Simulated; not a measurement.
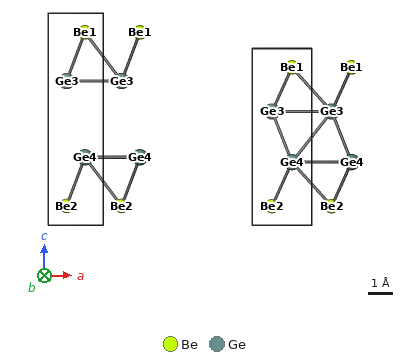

Two geometries of a crystal of BeGe (a generated structure, set up in P-3m1) (coarse preliminary run), drawn at one scale. One is the start of a relaxation, the other its converged end. The picture is a ball-and-stick view of the cell of the calculation, repeated 2 × 1 × 1 with one cell outlined, seen along the b axis.

All numbers below come from DFT PBE, scalar-relativistic, plane waves, PAW. Set-up: plane-wave cutoff 420 eV; k-point mesh 6 × 6 × 2; occupations gaussian; smearing width 0.1 eV; no spin polarisation; cell and atoms relaxed; force threshold 0.04 eV/Å; at most 70 steps.

### Which geometry has the lower energy?

The left one is the relaxed one. The largest moves relative to the cell, 0.33 Å, are those of Ge3 and Ge4. Ge3 goes along +c. Largest moves by element: Ge 0.33 Å, Be 0.15 Å. The volume changes by +2.2 %, with a = b 2.956 → 2.729 Å (−7.7 %), c 7.582 → 9.095 Å (+20.0 %). Among the contacts that change: Ge3–Ge4 2.764 → 3.632 Å, Ge3–Ge3 2.956 → 2.729 Å, Be1–Be2 2.357 → 2.276 Å, Be1–Ge3 2.547 → 2.618 Å. Bonds break: Ge3–Ge4 (2.76 → 3.63 Å). Among the angles between lasting bonds that change: Ge3–Be1–Ge3 70.9° → 62.8°, Be2–Be1–Ge3 91.5° → 99.2°, Be2–Be1–Be2 77.7° → 73.7°. The space group stays P-3m1 (No. 164). After 11 accepted moves (13 points after the start) the energy has fallen by 145 meV per atom. The largest force component goes from 0.57 to 0.008 eV/Å. The pressure goes from 0.51 to 0.13 GPa. At 2 points the geometry stayed and the basis and grid were re-selected for the new cell (energy shift of 5.3 meV per atom at most each time). Cost: 16 s on 1 thread of Arm Neoverse V2, on a shared host, peak memory 0.31 GiB.

Limits of the set-up: the k-point mesh is coarse for a cell with partly filled bands.
